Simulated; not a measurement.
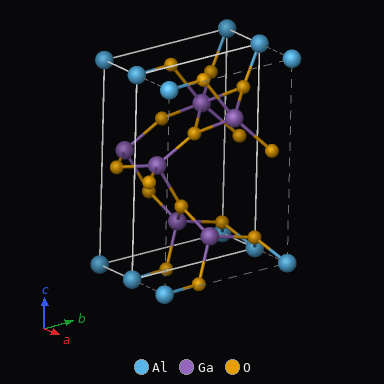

Ball-and-stick drawing of the structure, looking slightly off an axis. Solid lines give the unit cell, repeated here 2×1×1 times.

AlGa3O6, a = 3.05 Å, b = 4.96 Å, c = 8.03 Å, α = 78.85°, β = 86.82°, γ = 83.23°.

The calculation used an electronic-structure code, DFT PBE, scalar-relativistic, plane waves, PAW, with E_cut = 420 eV, a 10×6×4 grid in reciprocal space, Gaussian smearing of 0.02 eV, no spin polarisation.

Predict the gap.

A semiconductor at this level, with a gap of 2.43 eV, indirect; the smallest direct gap is 2.45 eV.

The cell started as a structure type filled with these elements by a generator (whether the compound takes this form wasn't checked). Earlier steps of the study, as a rule a relaxation of our own, may have changed the cell and positions, so they can lie some per cent off the listed ones. An electronic-structure calculation with the program was run on it.

Run time: the run behind this (10 atoms in its input, 2 SCF iterations) took 23 s (wall time) on 4 threads of Intel Xeon 6975P-C (Granite Rapids), with a peak memory of 0.78 GiB. The host was shared, and the program was a development build.
